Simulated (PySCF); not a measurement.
```xyz
12
charge 0, multiplicity 1
F    -2.8423    0.9904    1.0854
C    -1.7935    0.3935    0.5484
C    -1.7896   -0.7998   -0.1138
O    -0.5318   -1.0738   -0.5061
C     0.2836   -0.0624   -0.1036
Si    2.1060   -0.1537   -0.5061
C    -0.4597    0.8808    0.5621
H    -2.5669   -1.5176   -0.3580
H     2.7502    1.0189    0.1531
H     2.3334   -0.0896   -1.9806
H     2.6955   -1.4223    0.0144
H    -0.1049    1.8096    1.0028
```

Work out the structure from the coordinates.

Formula C4H5FOSi. SMILES: `Fc1coc([SiH3])c1`. Independent rings (smallest set): 1 of 5 members, 1 of them aromatic. Among its groups: C–F bond, Si–H bond. Coordination: 4 C trigonal planar; 1 O bent; 1 Si tetrahedral.

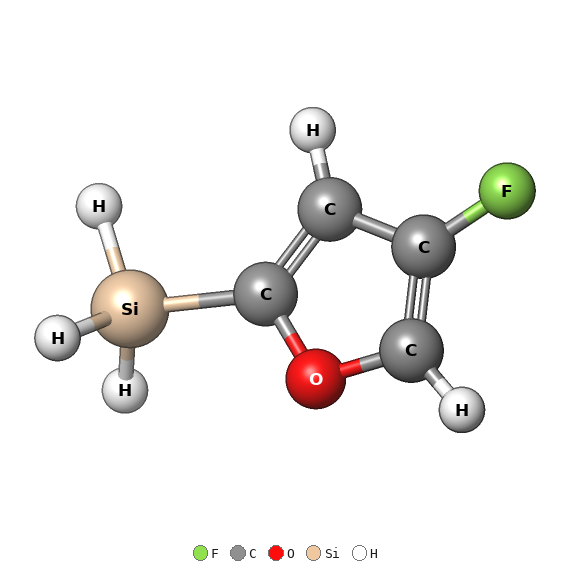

Simulated data, not a measurement (program: PySCF).

Run time: the PySCF run behind this (12 atoms in its input) took 68 s of wall time on one thread of Arm Neoverse V1, with a peak memory of 0.72 GiB. The host was shared with other jobs, which can slow a run.
